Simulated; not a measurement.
# Layer-resolved density of states of Y/Ir(100)

The density of states of Y/Ir(100), projected onto the atoms of each layer (PBE-D3(BJ), 6 × 6 k-points in the plane). Symbols along the top name the layers, the dashed line is the Fermi level. The brightest or darkest 1 % of values share one colour.

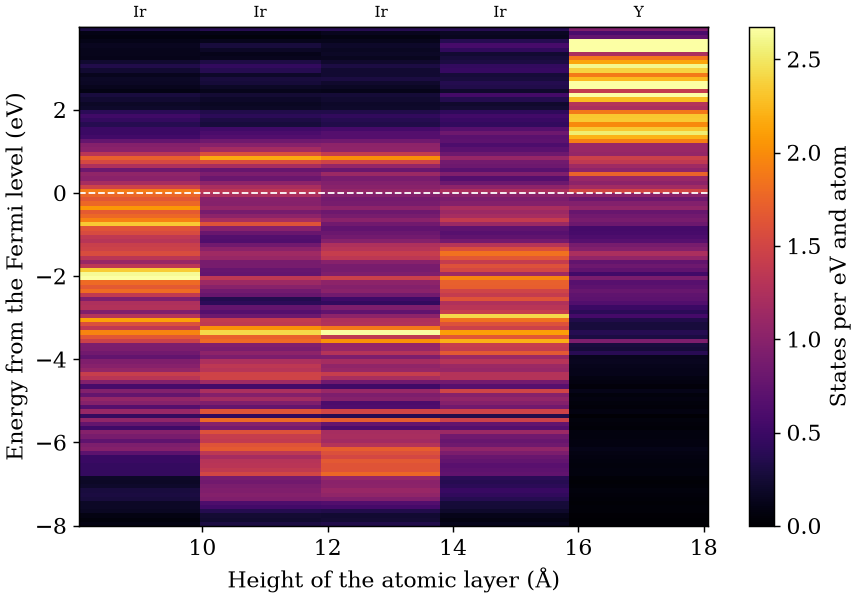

Within 1 eV of the Fermi level the Ir layer at 9.0 Å has the most states, 1.57 per eV and atom, and the Ir layer at 14.7 Å the fewest, 0.96. There is one Y atom to 14.7 Å² of surface. Y sits on the upper face alone, at bridge sites; whether it would rather sit elsewhere isn't told here. The lower face is bare. Spin–orbit coupling is left out.

Unless a measurement is named, the values are calculated.

Measured cost: 12 min on 4 threads of Arm Neoverse V1, shared host (relaxation of atoms and DOS, PBE-D3(BJ), YIr8, 18 atoms, k-mesh 6×6×1, cutoff 420 eV).
